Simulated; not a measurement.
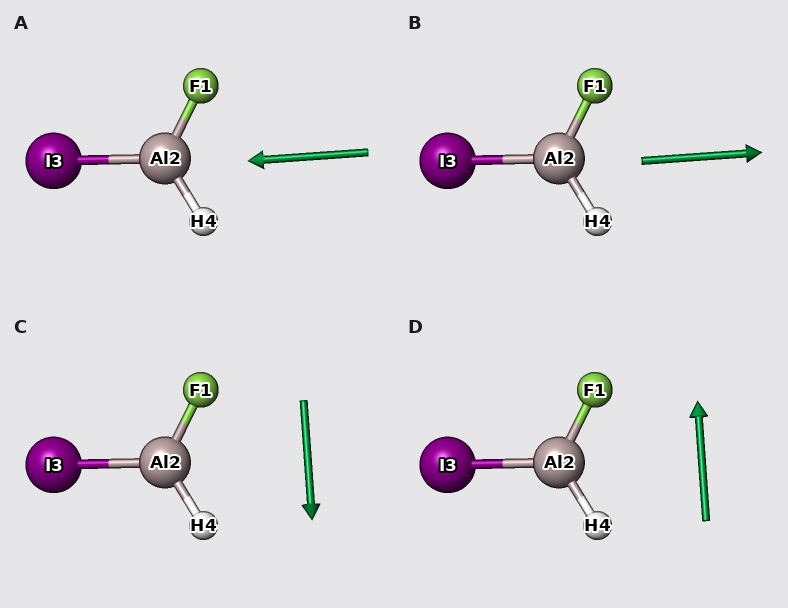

The same molecule four times, each with an arrow. Computed geometry: PBE-D4/def2-SVP optimisation. No frequency run is at hand to confirm it as a minimum. Method: RKS PBE-D4/def2-SVP, core potentials on I.

**Which arrow points along the dipole moment, from the negative to the positive end?**

C. The dipole moment is 1.07 D; it points from the side of F1 to the side of H4 (the outermost atoms at the two ends).

Time and hardware: the run behind this (4 atoms in its input) took 8 s on 2 threads of Arm Neoverse V1. The host was shared, and the program was a development build.
